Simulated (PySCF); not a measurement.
**What a change does: NMR shielding calculation on B$_{2}$SiPH$_{7}$**

System: B$_{2}$SiPH$_{7}$, SMILES BP(B)[SiH3].
Method of the first run: GIAO PBE0/6-31G* NMR shielding, non-relativistic, gas phase (PySCF 2.14.0).

The geometry comes from this level: PBE0-D3(BJ)/def2-SVP. Text and figures count atoms from 1; the logs count them from 0 in places.

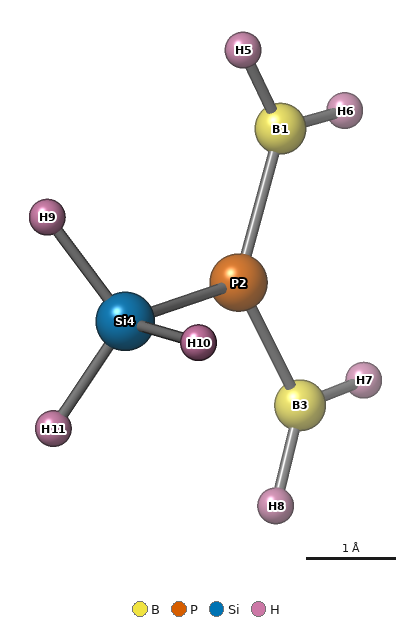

**Figure 1.** The structure (ball-and-stick view, seen at a tilt; atoms are numbered from 1 in the order of the input). Bond lengths as drawn: B–H 1.21 Å, B–P 1.84 Å, H–Si 1.49 Å and P–Si 2.24 Å.

## Input, the first run
```
{"job": {"kind": "nmr", "xc": "PBE0", "basis": "6-31G*", "pop": true}, "charge": 0, "multiplicity": 1}
B      0.008778     2.017330     0.201551
P      0.412193     0.227637     0.055820
B      2.155310    -0.361905     0.073069
Si    -1.259281    -1.260546     0.067393
H     -1.141428     2.376335     0.246162
H      0.928714     2.794845     0.237167
H      3.021081     0.475870     0.109878
H      2.397662    -1.541746     0.035468
H     -2.453550    -0.606701    -0.540832
H     -1.582007    -1.695769     1.458345
H     -0.843115    -2.444449    -0.737714
```

The first line tells a small driver script what to run in PySCF; the rest is the geometry in Å.

Command:
```bash
OMP_NUM_THREADS=1 python <driver script> task.json out
```

Hardware: 1 CPU thread, shared host.

## Output (the first run)
```
coarse grid: 9760 points
cycle   1  E = -684.3852393582  dE = -7.797e-02  |g| = 1.661e-01  |ddm| = 2.762e+00
cycle   2  E = -684.3891468730  dE = -3.908e-03  |g| = 1.429e-01  |ddm| = 4.794e-01
cycle   3  E = -684.3972705161  dE = -8.124e-03  |g| = 1.954e-02  |ddm| = 2.482e-01
cycle   4  E = -684.3974008908  dE = -1.304e-04  |g| = 7.839e-03  |ddm| = 3.544e-02
cycle   5  E = -684.3974236738  dE = -2.278e-05  |g| = 1.394e-03  |ddm| = 1.353e-02
cycle   6  E = -684.3974244169  dE = -7.431e-07  |g| = 3.063e-04  |ddm| = 2.237e-03
final grid: 83872 points
cycle   7  E = -684.3547856335  dE = -1.251e-05  |g| = 3.864e-03  |ddm| = 1.837e-02
cycle   8  E = -684.3547850761  dE =  5.574e-07  |g| = 4.148e-03  |ddm| = 9.507e-03
cycle   9  E = -684.3547911527  dE = -6.077e-06  |g| = 3.438e-04  |ddm| = 5.309e-03
cycle  10  E = -684.3547912007  dE = -4.799e-08  |g| = 5.399e-05  |ddm| = 6.252e-04
cycle  11  E = -684.3547912018  dE = -1.056e-09  |g| = 1.599e-05  |ddm| = 1.038e-04
cycle  12  E = -684.3547912019  dE = -9.038e-11  |g| = 5.919e-06  |ddm| = 3.099e-05
converged SCF energy = -684.3547912019

GIAO shielding tensors (ppm)
atom      isotropic    diamagn.    paramagn.     s11        s22        s33       span
  0 B       43.884     198.773    -154.889    -25.724     17.989    139.386    165.109
  1 P      383.007     972.260    -589.253    152.061    468.725    528.235    376.174
  2 B       44.041     198.771    -154.730    -25.621     17.898    139.847    165.467
  3 Si     464.065     882.737    -418.672    443.920    462.684    485.592     41.671
  4 H       24.085      30.156      -6.071     17.601     26.573     28.082     10.481
  5 H       23.979      29.863      -5.884     17.887     26.665     27.385      9.498
  6 H       23.964      29.794      -5.830     17.849     26.630     27.414      9.566
  7 H       24.077      29.947      -5.871     17.612     26.558     28.059     10.447
  8 H       27.313      29.396      -2.083     24.091     25.746     32.103      8.012
  9 H       27.217      28.991      -1.774     24.025     25.363     32.264      8.239
 10 H       27.307      29.262      -1.956     24.100     25.701     32.118      8.018
```

The second run used a changed input.

## The two runs side by side

| quantity | the first run | the second run |
| --- | --- | --- |
| outcome | converged | converged |
| total energy (hartree) | −684.354791 | −683.534310 |
| HOMO (eV) | −7.32 | −7.65 |
| LUMO (eV) | −2.07 | −2.28 |
| dipole moment (D) | 1.04 | 1.14 |
| shielding of B1 (ppm) | 43.9 | 24.9 |
| shielding of P2 (ppm) | 383.0 | 402.3 |
| shielding of B3 (ppm) | 44.0 | 25.0 |
| shielding of Si4 (ppm) | 464.1 | 459.1 |
| shielding of H9 (ppm) | 27.3 | 28.3 |
| shielding of H10 (ppm) | 27.2 | 28.3 |
| shielding of H11 (ppm) | 27.3 | 28.3 |
| SCF iterations | 12 | 11 |
| basis functions | 78 | 58 |
| wall time (shared host) | 4.6 s | 3 s |

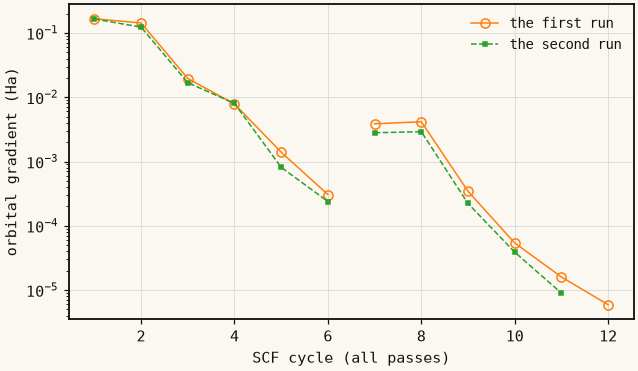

**Figure 2.** Convergence of the two runs: orbital gradient against the SCF cycle. A break in a curve parts two SCF passes (coarse and final grid). The first run takes 12 cycles in all, and the second run takes 11.

What was changed in the input?

The change (lines with − go, lines with + come):
```diff
-"basis": "6-31G*"
+"basis": "pcSseg-0"
```

The total energy of the second run is 514.9 kcal/mol higher, which measures the change of settings and not a stability. The HOMO goes from −7.32 to −7.65 eV. The LUMO goes from −2.07 to −2.28 eV. The dipole moment goes from 1.04 to 1.14 D. Of all shieldings, the largest change is that of P2, by +19.3 ppm. The SCF takes 11 iterations against 12. The basis functions go from 78 to 58.

## Output (the second run)
```
coarse grid: 9760 points
cycle   1  E = -683.4524299204  dE = -1.182e-01  |g| = 1.649e-01  |ddm| = 3.059e+00
cycle   2  E = -683.4575498767  dE = -5.120e-03  |g| = 1.230e-01  |ddm| = 5.081e-01
cycle   3  E = -683.4631432778  dE = -5.593e-03  |g| = 1.683e-02  |ddm| = 2.418e-01
cycle   4  E = -683.4632338078  dE = -9.053e-05  |g| = 8.008e-03  |ddm| = 3.567e-02
cycle   5  E = -683.4632545274  dE = -2.072e-05  |g| = 8.122e-04  |ddm| = 1.287e-02
cycle   6  E = -683.4632547531  dE = -2.257e-07  |g| = 2.387e-04  |ddm| = 2.034e-03
final grid: 83872 points
cycle   7  E = -683.5343072464  dE = -8.722e-06  |g| = 2.801e-03  |ddm| = 2.060e-02
cycle   8  E = -683.5343071699  dE =  7.642e-08  |g| = 2.908e-03  |ddm| = 7.592e-03
cycle   9  E = -683.5343100134  dE = -2.843e-06  |g| = 2.224e-04  |ddm| = 4.243e-03
cycle  10  E = -683.5343100332  dE = -1.979e-08  |g| = 3.888e-05  |ddm| = 5.278e-04
cycle  11  E = -683.5343100337  dE = -5.256e-10  |g| = 8.968e-06  |ddm| = 9.520e-05
converged SCF energy = -683.5343100337

GIAO shielding tensors (ppm)
atom      isotropic    diamagn.    paramagn.     s11        s22        s33       span
  0 B       24.857     197.168    -172.311    -50.469     -7.662    132.702    183.170
  1 P      402.284     971.669    -569.386    109.648    503.679    593.524    483.876
  2 B       25.045     197.130    -172.085    -50.383     -7.801    133.318    183.701
  3 Si     459.089     881.126    -422.037    421.406    436.938    518.922     97.516
  4 H       24.276      29.358      -5.082     17.407     26.912     28.509     11.102
  5 H       24.142      29.506      -5.364     17.710     26.972     27.742     10.032
  6 H       24.125      29.370      -5.245     17.664     26.947     27.765     10.101
  7 H       24.278      29.253      -4.974     17.425     26.918     28.492     11.066
  8 H       28.255      29.571      -1.316     24.329     26.686     33.750      9.422
  9 H       28.256      29.250      -0.994     24.458     26.413     33.897      9.438
 10 H       28.252      29.557      -1.305     24.349     26.636     33.771      9.422
```

Hardware used for the timed runs behind this: one thread of Arm Neoverse V2. The machines were shared with other jobs.
